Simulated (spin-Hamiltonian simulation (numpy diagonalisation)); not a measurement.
# Magnetometry of isolated spins: Eu²⁺

Computed from a spin Hamiltonian for Eu²⁺ in a powder, as isolated centres without exchange between them. Spin S = 7/2; g = 1.9930; D = −1380 MHz. χ is taken as moment over field at 0.5 T.

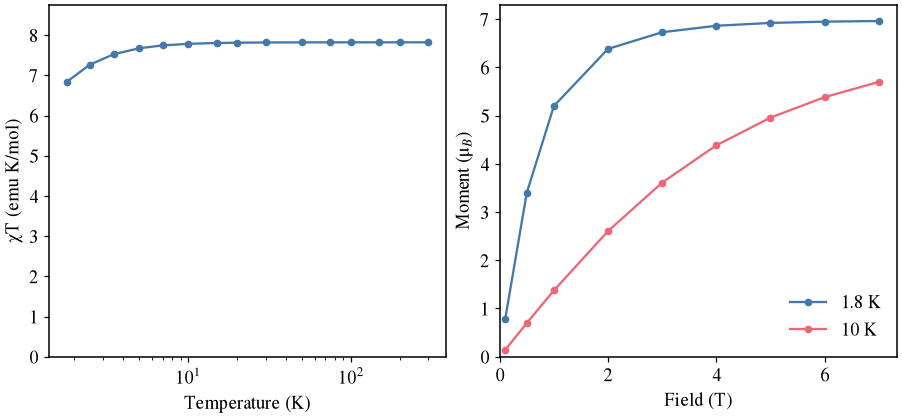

At 300 K χT is 7.823 emu K/mol, an effective moment of 7.91 μ_B. Free spins with S = 7/2 and these g values give the same: N_A μ_B² g² S(S + 1)/3k_B = 7.823. On cooling to 1.8 K it falls by 13 %. The field of 0.5 T used here begins to saturate the spins at such temperatures, which accounts for it. At 1.8 K and 7 T the moment is 6.96 μ_B, close to the saturation value g S = 6.98 μ_B.
